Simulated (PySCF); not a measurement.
## Electronic structure of C3H5NOSi in real space

| atom | x (Å) | y (Å) | z (Å) |
| --- | --- | --- | --- |
| N | -1.6218 | 1.8840 | -0.4800 |
| C | -1.6377 | 0.7233 | -0.3472 |
| C | -1.8218 | -0.6407 | -0.3710 |
| C | -0.9917 | -1.6356 | 0.1697 |
| O | 0.2176 | -1.6420 | 0.6083 |
| Si | 1.4042 | -0.3674 | 0.1919 |
| H | -2.8444 | -0.9253 | -0.6017 |
| H | -1.3857 | -2.6966 | 0.1658 |
| H | 2.4645 | -1.0478 | 0.9109 |
| H | 1.1990 | -0.1821 | -1.1871 |
| H | 1.1831 | 0.9244 | 0.8153 |

Geometry: GFN2-xTB, MD frame at 250 fs, 600 K.

All numbers below come from PBE0/pcSseg-1, SCF density, gas phase, non-relativistic (PySCF).

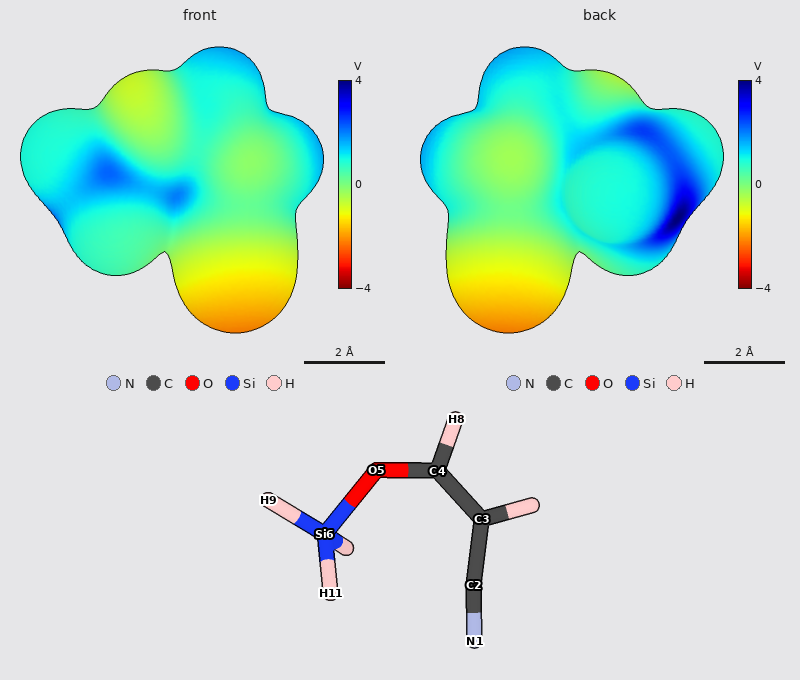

Figure 1. The electrostatic potential painted on the density surface at 0.004 e/bohr³, seen from the front and from behind; red is negative and blue positive. The bare structure is drawn below in the same view.

Where is the surface potential most negative and most positive?

The most negative region (about −2.2 V) lies over N1, the most positive (about +3.8 V) over Si6. N1 is a likely acceptor of a hydrogen bond.

How polar is the molecule by this calculation?

Its dipole moment is 3.85 D.

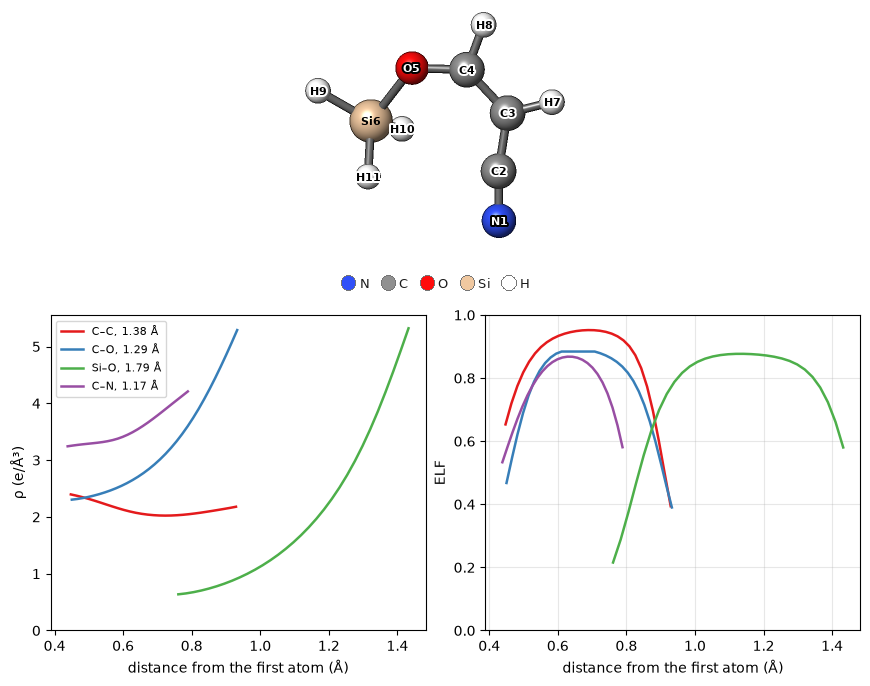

Figure 2. Total electron density and ELF along straight lines between neighbouring atoms. The curves leave out the atomic cores. The structure is drawn too.

What kind of bonding do the profiles show?

C–C (1.38 Å): ρ at the midpoint is about 2 e/Å³; the ELF peaks at about 0.95 between the atoms, as expected for a covalent bond.
C–O (1.29 Å): the density is about 2.7 e/Å³ at the midpoint; the ELF peaks at about 0.90 between the atoms: a short, strongly polar bond.
Si–O (1.79 Å): ρ is about 0.82 e/Å³ halfway; the ELF peaks at about 0.90 between the atoms, as expected for a polar covalent bond.
C–N (1.17 Å): ρ is about 3.4 e/Å³ halfway; the ELF peaks at about 0.85 between the atoms: a short, multiple covalent bond.

Cost: the PBE0/pcSseg-1 NMR shielding run behind this (11 atoms in its input) needed 9.8 s of wall time on one thread of Intel Xeon 6975P-C, with a peak memory of 0.65 GiB. The host was shared with other jobs.
